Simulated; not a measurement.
**CH₇ClSn: molecular dynamics (part 1 of 3)**

- system: CH₇ClSn
- method: RHF/def2-SVP

It belongs to a series of runs on one base structure; here: dynamics from the highest image of the converged band. Figures and captions count atoms from 1; the log counts them from 0 in places.

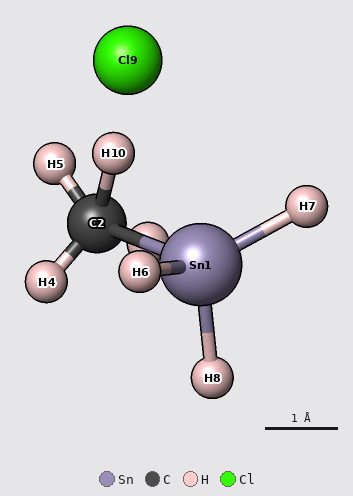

Figure 1. The input geometry (ball-and-stick view, seen at a tilt; atoms are numbered from 1 in the order of the input). Sticks mark near contacts.

**Input file**
```yaml
crystal:
  periodic: [false, false, false]
  atoms:
    - { symbol: Sn, position_ang: [0.158196, 0.122832, -0.011468] }
    - { symbol: C, position_ang: [0.0153, 0.049703, 2.361674] }
    - { symbol: H, position_ang: [-1.068466, -0.062009, 2.380232] }
    - { symbol: H, position_ang: [0.508796, -0.918176, 2.449186] }
    - { symbol: H, position_ang: [0.28415, 0.617484, 3.257196] }
    - { symbol: H, position_ang: [1.746662, -0.096279, -0.533903] }
    - { symbol: H, position_ang: [-0.821476, 1.335869, -0.653394] }
    - { symbol: H, position_ang: [-0.676963, -1.378211, -0.075456] }
    - { symbol: Cl, position_ang: [1.420403, 2.509685, 1.344098] }
    - { symbol: H, position_ang: [0.628597, 1.1267, 1.849935] }
basis:
  gaussian: { orbitals: def2-SVP }
hamiltonian:
  xc: hf
md:
  timestep: 0.5
  n_steps: 200
  ensemble: nve
  temperature: 300.0
  initial_velocities: maxwell_boltzmann
  seed: 8385
```

Run on 1 thread of Intel Xeon (Sapphire Rapids), 32 GiB of memory available, shared host.

Run as:
```bash
dft run input.yaml --threads 1 --pin off --max-ram 2048MiB --backend cpu --events-out ev --progress --plain --runs-dir out
```

**Output**
```
Engine: dft, x86_64-unknown-linux-gnu
Functional definition: HF
  exchange = exact_x
  correlation = 0
1089 factors; integrals over basis functions are off by at most 3.7e-4 eV
mean field evaluation 1: about -19441.0876 eV, gradient 2.3e1 eV
mean field evaluation 2: about -19441.1683 eV, gradient 2.3e1 eV
mean field evaluation 4: about -19442.8646 eV, gradient 1.8e0 eV
mean field evaluation 8: about -19442.8812 eV, gradient 1.2e-1 eV
mean field -19442.88130357 eV, -714.5127090480 hartree, gradient 6.4e-5 eV, S^2 0.000000; 0 other end points of the search recorded, 0 dependent functions left out
the calculation of the forces begins
reference -19442.88130357 eV, -714.5127090480 hartree; 26, 26 occupied and 67, 67 virtual orbitals, 1089 factors
md step     0: t =     0.00 fs  T =   300.0 K  F+E_penalty+E_count = -19442.88130357 eV  E_kin = 0.310224 eV  conserved = -19442.57107958 eV  (34 SCF iters)
these checks for a lower state are left out or cut short: starts, cluster_reference, orbital_swaps, neighbouring_geometries, increment
1089 factors; integrals over basis functions are off by at most 3.6e-4 eV
mean field evaluation 16: about -19442.8734 eV, gradient 5.0e-4 eV
mean field -19442.87343714 eV, -714.5124199621 hartree, gradient 7.4e-5 eV, S^2 0.000000; 0 other end points of the search recorded, 0 dependent functions left out
the calculation of the forces begins
reference -19442.87343714 eV, -714.5124199621 hartree; 26, 26 occupied and 67, 67 virtual orbitals, 1089 factors
md step     1: t =     0.50 fs  T =   292.5 K  F+E_penalty+E_count = -19442.87343714 eV  E_kin = 0.302460 eV  conserved = -19442.57097720 eV  (33 SCF iters)
[... from here on the SCF iterations and repeated set-up lines of each step are left out, up to the last step ...]
md step     2: t =     1.00 fs  T =   272.0 K  F+E_penalty+E_count = -19442.85182390 eV  E_kin = 0.281276 eV  conserved = -19442.57054830 eV  (33 SCF iters)
md step     3: t =     1.50 fs  T =   245.1 K  F+E_penalty+E_count = -19442.82339098 eV  E_kin = 0.253480 eV  conserved = -19442.56991062 eV  (34 SCF iters)
md step     4: t =     2.00 fs  T =   221.3 K  F+E_penalty+E_count = -19442.79816130 eV  E_kin = 0.228853 eV  conserved = -19442.56930860 eV  (34 SCF iters)
md step     5: t =     2.50 fs  T =   209.4 K  F+E_penalty+E_count = -19442.78550219 eV  E_kin = 0.216512 eV  conserved = -19442.56899013 eV  (33 SCF iters)
md step     6: t =     3.00 fs  T =   214.1 K  F+E_penalty+E_count = -19442.79040120 eV  E_kin = 0.221355 eV  conserved = -19442.56904658 eV  (33 SCF iters)
md step     7: t =     3.50 fs  T =   234.8 K  F+E_penalty+E_count = -19442.81211018 eV  E_kin = 0.242758 eV  conserved = -19442.56935176 eV  (33 SCF iters)
md step     8: t =     4.00 fs  T =   267.2 K  F+E_penalty+E_count = -19442.84601451 eV  E_kin = 0.276348 eV  conserved = -19442.56966643 eV  (32 SCF iters)
md step     9: t =     4.50 fs  T =   307.0 K  F+E_penalty+E_count = -19442.88724587 eV  E_kin = 0.317439 eV  conserved = -19442.56980683 eV  (32 SCF iters)
md step    10: t =     5.00 fs  T =   351.8 K  F+E_penalty+E_count = -19442.93357753 eV  E_kin = 0.363831 eV  conserved = -19442.56974623 eV  (32 SCF iters)
md step    11: t =     5.50 fs  T =   402.7 K  F+E_penalty+E_count = -19442.98602758 eV  E_kin = 0.416409 eV  conserved = -19442.56961891 eV  (32 SCF iters)
md step    12: t =     6.00 fs  T =   461.6 K  F+E_penalty+E_count = -19443.04702931 eV  E_kin = 0.477355 eV  conserved = -19442.56967419 eV  (32 SCF iters)
md step    13: t =     6.50 fs  T =   528.6 K  F+E_penalty+E_count = -19443.11685842 eV  E_kin = 0.546646 eV  conserved = -19442.57021200 eV  (31 SCF iters)
md step    14: t =     7.00 fs  T =   597.5 K  F+E_penalty+E_count = -19443.18937696 eV  E_kin = 0.617906 eV  conserved = -19442.57147097 eV  (31 SCF iters)
md step    15: t =     7.50 fs  T =   653.3 K  F+E_penalty+E_count = -19443.24893071 eV  E_kin = 0.675538 eV  conserved = -19442.57339236 eV  (32 SCF iters)
md step    16: t =     8.00 fs  T =   673.7 K  F+E_penalty+E_count = -19443.27195737 eV  E_kin = 0.696691 eV  conserved = -19442.57526686 eV  (31 SCF iters)
md step    17: t =     8.50 fs  T =   640.7 K  F+E_penalty+E_count = -19443.23815691 eV  E_kin = 0.662562 eV  conserved = -19442.57559476 eV  (31 SCF iters)
md step    18: t =     9.00 fs  T =   559.9 K  F+E_penalty+E_count = -19443.15199676 eV  E_kin = 0.579015 eV  conserved = -19442.57298128 eV  (31 SCF iters)
md step    19: t =     9.50 fs  T =   475.5 K  F+E_penalty+E_count = -19443.06003678 eV  E_kin = 0.491705 eV  conserved = -19442.56833193 eV  (31 SCF iters)
md step    20: t =    10.00 fs  T =   452.9 K  F+E_penalty+E_count = -19443.03399860 eV  E_kin = 0.468366 eV  conserved = -19442.56563269 eV  (31 SCF iters)
md step    21: t =    10.50 fs  T =   527.6 K  F+E_penalty+E_count = -19443.11347356 eV  E_kin = 0.545590 eV  conserved = -19442.56788325 eV  (34 SCF iters)
md step    22: t =    11.00 fs  T =   669.4 K  F+E_penalty+E_count = -19443.26518382 eV  E_kin = 0.692239 eV  conserved = -19442.57294531 eV  (31 SCF iters)
md step    23: t =    11.50 fs  T =   808.4 K  F+E_penalty+E_count = -19443.41240827 eV  E_kin = 0.835947 eV  conserved = -19442.57646151 eV  (31 SCF iters)
md step    24: t =    12.00 fs  T =   889.8 K  F+E_penalty+E_count = -19443.49691500 eV  E_kin = 0.920162 eV  conserved = -19442.57675280 eV  (31 SCF iters)
md step    25: t =    12.50 fs  T =   901.0 K  F+E_penalty+E_count = -19443.50665187 eV  E_kin = 0.931672 eV  conserved = -19442.57497955 eV  (31 SCF iters)
md step    26: t =    13.00 fs  T =   860.1 K  F+E_penalty+E_count = -19443.46219922 eV  E_kin = 0.889362 eV  conserved = -19442.57283717 eV  (31 SCF iters)
md step    27: t =    13.50 fs  T =   794.2 K  F+E_penalty+E_count = -19443.39255135 eV  E_kin = 0.821300 eV  conserved = -19442.57125105 eV  (32 SCF iters)
md step    28: t =    14.00 fs  T =   725.4 K  F+E_penalty+E_count = -19443.32049652 eV  E_kin = 0.750148 eV  conserved = -19442.57034828 eV  (32 SCF iters)
md step    29: t =    14.50 fs  T =   667.0 K  F+E_penalty+E_count = -19443.25959422 eV  E_kin = 0.689716 eV  conserved = -19442.56987867 eV  (31 SCF iters)
md step    30: t =    15.00 fs  T =   626.2 K  F+E_penalty+E_count = -19443.21716174 eV  E_kin = 0.647590 eV  conserved = -19442.56957166 eV  (32 SCF iters)
md step    31: t =    15.50 fs  T =   608.0 K  F+E_penalty+E_count = -19443.19800173 eV  E_kin = 0.628707 eV  conserved = -19442.56929437 eV  (32 SCF iters)
md step    32: t =    16.00 fs  T =   616.3 K  F+E_penalty+E_count = -19443.20634714 eV  E_kin = 0.637291 eV  conserved = -19442.56905657 eV  (32 SCF iters)
md step    33: t =    16.50 fs  T =   654.5 K  F+E_penalty+E_count = -19443.24575328 eV  E_kin = 0.676793 eV  conserved = -19442.56895994 eV  (32 SCF iters)
md step    34: t =    17.00 fs  T =   723.7 K  F+E_penalty+E_count = -19443.31758090 eV  E_kin = 0.748415 eV  conserved = -19442.56916608 eV  (33 SCF iters)
md step    35: t =    17.50 fs  T =   820.7 K  F+E_penalty+E_count = -19443.41857152 eV  E_kin = 0.848677 eV  conserved = -19442.56989420 eV  (32 SCF iters)
md step    36: t =    18.00 fs  T =   934.5 K  F+E_penalty+E_count = -19443.53768945 eV  E_kin = 0.966300 eV  conserved = -19442.57138983 eV  (32 SCF iters)
md step    37: t =    18.50 fs  T =  1043.7 K  F+E_penalty+E_count = -19443.65297241 eV  E_kin = 1.079237 eV  conserved = -19442.57373584 eV  (29 SCF iters)
md step    38: t =    19.00 fs  T =  1116.9 K  F+E_penalty+E_count = -19443.73135788 eV  E_kin = 1.154917 eV  conserved = -19442.57644106 eV  (30 SCF iters)
md step    39: t =    19.50 fs  T =  1121.1 K  F+E_penalty+E_count = -19443.73736822 eV  E_kin = 1.159350 eV  conserved = -19442.57801860 eV  (30 SCF iters)
md step    40: t =    20.00 fs  T =  1043.8 K  F+E_penalty+E_count = -19443.65571463 eV  E_kin = 1.079345 eV  conserved = -19442.57636982 eV  (30 SCF iters)
md step    41: t =    20.50 fs  T =   917.7 K  F+E_penalty+E_count = -19443.51998843 eV  E_kin = 0.948991 eV  conserved = -19442.57099783 eV  (30 SCF iters)
md step    42: t =    21.00 fs  T =   821.4 K  F+E_penalty+E_count = -19443.41495550 eV  E_kin = 0.849410 eV  conserved = -19442.56554597 eV  (30 SCF iters)
md step    43: t =    21.50 fs  T =   828.2 K  F+E_penalty+E_count = -19443.42169126 eV  E_kin = 0.856444 eV  conserved = -19442.56524729 eV  (33 SCF iters)
md step    44: t =    22.00 fs  T =   943.1 K  F+E_penalty+E_count = -19443.54540986 eV  E_kin = 0.975289 eV  conserved = -19442.57012074 eV  (29 SCF iters)
md step    45: t =    22.50 fs  T =  1102.2 K  F+E_penalty+E_count = -19443.71484807 eV  E_kin = 1.139713 eV  conserved = -19442.57513544 eV  (30 SCF iters)
md step    46: t =    23.00 fs  T =  1232.3 K  F+E_penalty+E_count = -19443.85126314 eV  E_kin = 1.274297 eV  conserved = -19442.57696623 eV  (30 SCF iters)
md step    47: t =    23.50 fs  T =  1298.5 K  F+E_penalty+E_count = -19443.91890158 eV  E_kin = 1.342747 eV  conserved = -19442.57615460 eV  (30 SCF iters)
md step    48: t =    24.00 fs  T =  1303.3 K  F+E_penalty+E_count = -19443.92220257 eV  E_kin = 1.347750 eV  conserved = -19442.57445246 eV  (30 SCF iters)
md step    49: t =    24.50 fs  T =  1266.1 K  F+E_penalty+E_count = -19443.88211249 eV  E_kin = 1.309240 eV  conserved = -19442.57287283 eV  (29 SCF iters)
md step    50: t =    25.00 fs  T =  1207.6 K  F+E_penalty+E_count = -19443.82038786 eV  E_kin = 1.248765 eV  conserved = -19442.57162281 eV  (31 SCF iters)
md step    51: t =    25.50 fs  T =  1145.6 K  F+E_penalty+E_count = -19443.75528881 eV  E_kin = 1.184676 eV  conserved = -19442.57061322 eV  (32 SCF iters)
md step    52: t =    26.00 fs  T =  1095.0 K  F+E_penalty+E_count = -19443.70211739 eV  E_kin = 1.132347 eV  conserved = -19442.56977064 eV  (32 SCF iters)
md step    53: t =    26.50 fs  T =  1068.4 K  F+E_penalty+E_count = -19443.67391263 eV  E_kin = 1.104804 eV  conserved = -19442.56910894 eV  (33 SCF iters)
md step    54: t =    27.00 fs  T =  1075.6 K  F+E_penalty+E_count = -19443.68099940 eV  E_kin = 1.112290 eV  conserved = -19442.56870908 eV  (33 SCF iters)
md step    55: t =    27.50 fs  T =  1122.6 K  F+E_penalty+E_count = -19443.72957561 eV  E_kin = 1.160881 eV  conserved = -19442.56869453 eV  (31 SCF iters)
md step    56: t =    28.00 fs  T =  1209.3 K  F+E_penalty+E_count = -19443.81972183 eV  E_kin = 1.250509 eV  conserved = -19442.56921247 eV  (31 SCF iters)
md step    57: t =    28.50 fs  T =  1327.5 K  F+E_penalty+E_count = -19443.94317821 eV  E_kin = 1.372777 eV  conserved = -19442.57040111 eV  (31 SCF iters)
md step    58: t =    29.00 fs  T =  1459.4 K  F+E_penalty+E_count = -19444.08145629 eV  E_kin = 1.509143 eV  conserved = -19442.57231356 eV  (30 SCF iters)
md step    59: t =    29.50 fs  T =  1577.1 K  F+E_penalty+E_count = -19444.20556512 eV  E_kin = 1.630818 eV  conserved = -19442.57474675 eV  (30 SCF iters)
md step    60: t =    30.00 fs  T =  1646.9 K  F+E_penalty+E_count = -19444.27996324 eV  E_kin = 1.702993 eV  conserved = -19442.57697029 eV  (30 SCF iters)
md step    61: t =    30.50 fs  T =  1641.0 K  F+E_penalty+E_count = -19444.27448194 eV  E_kin = 1.696915 eV  conserved = -19442.57756663 eV  (29 SCF iters)
md step    62: t =    31.00 fs  T =  1557.3 K  F+E_penalty+E_count = -19444.18543916 eV  E_kin = 1.610390 eV  conserved = -19442.57504877 eV  (29 SCF iters)
md step    63: t =    31.50 fs  T =  1436.5 K  F+E_penalty+E_count = -19444.05528170 eV  E_kin = 1.485499 eV  conserved = -19442.56978259 eV  (29 SCF iters)
md step    64: t =    32.00 fs  T =  1352.3 K  F+E_penalty+E_count = -19443.96370199 eV  E_kin = 1.398337 eV  conserved = -19442.56536528 eV  (28 SCF iters)
md step    65: t =    32.50 fs  T =  1363.0 K  F+E_penalty+E_count = -19443.97519545 eV  E_kin = 1.409484 eV  conserved = -19442.56571145 eV  (33 SCF iters)
md step    66: t =    33.00 fs  T =  1465.1 K  F+E_penalty+E_count = -19444.08524352 eV  E_kin = 1.514998 eV  conserved = -19442.57024575 eV  (30 SCF iters)
md step    67: t =    33.50 fs  T =  1598.2 K  F+E_penalty+E_count = -19444.22757695 eV  E_kin = 1.652662 eV  conserved = -19442.57491488 eV  (30 SCF iters)
md step    68: t =    34.00 fs  T =  1695.3 K  F+E_penalty+E_count = -19444.33008285 eV  E_kin = 1.753048 eV  conserved = -19442.57703440 eV  (35 SCF iters)
md step    69: t =    34.50 fs  T =  1720.2 K  F+E_penalty+E_count = -19444.35549936 eV  E_kin = 1.778825 eV  conserved = -19442.57667407 eV  (35 SCF iters)
md step    70: t =    35.00 fs  T =  1672.0 K  F+E_penalty+E_count = -19444.30397816 eV  E_kin = 1.728982 eV  conserved = -19442.57499613 eV  (35 SCF iters)
md step    71: t =    35.50 fs  T =  1571.1 K  F+E_penalty+E_count = -19444.19760129 eV  E_kin = 1.624640 eV  conserved = -19442.57296146 eV  (36 SCF iters)
md step    72: t =    36.00 fs  T =  1445.6 K  F+E_penalty+E_count = -19444.06592122 eV  E_kin = 1.494838 eV  conserved = -19442.57108346 eV  (36 SCF iters)
md step    73: t =    36.50 fs  T =  1322.8 K  F+E_penalty+E_count = -19443.93749911 eV  E_kin = 1.367923 eV  conserved = -19442.56957645 eV  (36 SCF iters)
md step    74: t =    37.00 fs  T =  1225.6 K  F+E_penalty+E_count = -19443.83590968 eV  E_kin = 1.267394 eV  conserved = -19442.56851579 eV  (37 SCF iters)
md step    75: t =    37.50 fs  T =  1170.3 K  F+E_penalty+E_count = -19443.77808145 eV  E_kin = 1.210167 eV  conserved = -19442.56791486 eV  (37 SCF iters)
md step    76: t =    38.00 fs  T =  1166.2 K  F+E_penalty+E_count = -19443.77372981 eV  E_kin = 1.205960 eV  conserved = -19442.56777012 eV  (27 SCF iters)
md step    77: t =    38.50 fs  T =  1215.7 K  F+E_penalty+E_count = -19443.82520282 eV  E_kin = 1.257114 eV  conserved = -19442.56808844 eV  (37 SCF iters)
md step    78: t =    39.00 fs  T =  1313.7 K  F+E_penalty+E_count = -19443.92732304 eV  E_kin = 1.358420 eV  conserved = -19442.56890295 eV  (35 SCF iters)
md step    79: t =    39.50 fs  T =  1447.4 K  F+E_penalty+E_count = -19444.06697687 eV  E_kin = 1.496709 eV  conserved = -19442.57026749 eV  (36 SCF iters)
md step    80: t =    40.00 fs  T =  1596.0 K  F+E_penalty+E_count = -19444.22256044 eV  E_kin = 1.650350 eV  conserved = -19442.57221014 eV  (35 SCF iters)
md step    81: t =    40.50 fs  T =  1730.5 K  F+E_penalty+E_count = -19444.36411800 eV  E_kin = 1.789523 eV  conserved = -19442.57459483 eV  (35 SCF iters)
md step    82: t =    41.00 fs  T =  1817.5 K  F+E_penalty+E_count = -19444.45627459 eV  E_kin = 1.879392 eV  conserved = -19442.57688212 eV  (35 SCF iters)
md step    83: t =    41.50 fs  T =  1827.2 K  F+E_penalty+E_count = -19444.46735319 eV  E_kin = 1.889451 eV  conserved = -19442.57790198 eV  (35 SCF iters)
md step    84: t =    42.00 fs  T =  1751.4 K  F+E_penalty+E_count = -19444.38719373 eV  E_kin = 1.811057 eV  conserved = -19442.57613707 eV  (35 SCF iters)
md step    85: t =    42.50 fs  T =  1621.5 K  F+E_penalty+E_count = -19444.24800596 eV  E_kin = 1.676795 eV  conserved = -19442.57121110 eV  (33 SCF iters)
md step    86: t =    43.00 fs  T =  1508.9 K  F+E_penalty+E_count = -19444.12615304 eV  E_kin = 1.560311 eV  conserved = -19442.56584231 eV  (35 SCF iters)
md step    87: t =    43.50 fs  T =  1485.4 K  F+E_penalty+E_count = -19444.10057422 eV  E_kin = 1.535980 eV  conserved = -19442.56459457 eV  (34 SCF iters)
md step    88: t =    44.00 fs  T =  1567.2 K  F+E_penalty+E_count = -19444.18926606 eV  E_kin = 1.620601 eV  conserved = -19442.56866475 eV  (34 SCF iters)
md step    89: t =    44.50 fs  T =  1700.9 K  F+E_penalty+E_count = -19444.33310051 eV  E_kin = 1.758833 eV  conserved = -19442.57426787 eV  (35 SCF iters)
md step    90: t =    45.00 fs  T =  1808.5 K  F+E_penalty+E_count = -19444.44755397 eV  E_kin = 1.870127 eV  conserved = -19442.57742743 eV  (34 SCF iters)
md step    91: t =    45.50 fs  T =  1840.3 K  F+E_penalty+E_count = -19444.48035699 eV  E_kin = 1.902995 eV  conserved = -19442.57736169 eV  (30 SCF iters)
md step    92: t =    46.00 fs  T =  1790.2 K  F+E_penalty+E_count = -19444.42660533 eV  E_kin = 1.851231 eV  conserved = -19442.57537416 eV  (31 SCF iters)
md step    93: t =    46.50 fs  T =  1682.0 K  F+E_penalty+E_count = -19444.31224025 eV  E_kin = 1.739348 eV  conserved = -19442.57289251 eV  (31 SCF iters)
md step    94: t =    47.00 fs  T =  1549.6 K  F+E_penalty+E_count = -19444.17310713 eV  E_kin = 1.602372 eV  conserved = -19442.57073515 eV  (31 SCF iters)
md step    95: t =    47.50 fs  T =  1424.1 K  F+E_penalty+E_count = -19444.04182792 eV  E_kin = 1.472631 eV  conserved = -19442.56919657 eV  (31 SCF iters)
md step    96: t =    48.00 fs  T =  1328.8 K  F+E_penalty+E_count = -19443.94241776 eV  E_kin = 1.374125 eV  conserved = -19442.56829304 eV  (31 SCF iters)
md step    97: t =    48.50 fs  T =  1277.9 K  F+E_penalty+E_count = -19443.88937001 eV  E_kin = 1.321434 eV  conserved = -19442.56793615 eV  (32 SCF iters)
md step    98: t =    49.00 fs  T =  1277.1 K  F+E_penalty+E_count = -19443.88861251 eV  E_kin = 1.320586 eV  conserved = -19442.56802617 eV  (31 SCF iters)
md step    99: t =    49.50 fs  T =  1325.2 K  F+E_penalty+E_count = -19443.93884792 eV  E_kin = 1.370351 eV  conserved = -19442.56849742 eV  (32 SCF iters)
md step   100: t =    50.00 fs  T =  1415.0 K  F+E_penalty+E_count = -19444.03253797 eV  E_kin = 1.463205 eV  conserved = -19442.56933277 eV  (30 SCF iters)
md step   101: t =    50.50 fs  T =  1533.5 K  F+E_penalty+E_count = -19444.15628780 eV  E_kin = 1.585735 eV  conserved = -19442.57055297 eV  (32 SCF iters)
md step   102: t =    51.00 fs  T =  1662.0 K  F+E_penalty+E_count = -19444.29080242 eV  E_kin = 1.718627 eV  conserved = -19442.57217534 eV  (32 SCF iters)
md step   103: t =    51.50 fs  T =  1776.4 K  F+E_penalty+E_count = -19444.41107116 eV  E_kin = 1.836945 eV  conserved = -19442.57412612 eV  (31 SCF iters)
md step   104: t =    52.00 fs  T =  1849.1 K  F+E_penalty+E_count = -19444.48816469 eV  E_kin = 1.912092 eV  conserved = -19442.57607305 eV  (30 SCF iters)
md step   105: t =    52.50 fs  T =  1854.7 K  F+E_penalty+E_count = -19444.49511052 eV  E_kin = 1.917913 eV  conserved = -19442.57719791 eV  (31 SCF iters)
md step   106: t =    53.00 fs  T =  1782.8 K  F+E_penalty+E_count = -19444.41974006 eV  E_kin = 1.843540 eV  conserved = -19442.57620049 eV  (33 SCF iters)
md step   107: t =    53.50 fs  T =  1654.5 K  F+E_penalty+E_count = -19444.28314965 eV  E_kin = 1.710909 eV  conserved = -19442.57224094 eV  (30 SCF iters)
```

The run behind this (10 atoms in its input) took 7 min of wall time on one thread of Intel Xeon Platinum 8488C (Sapphire Rapids). The machine was shared, and the program was a development build.
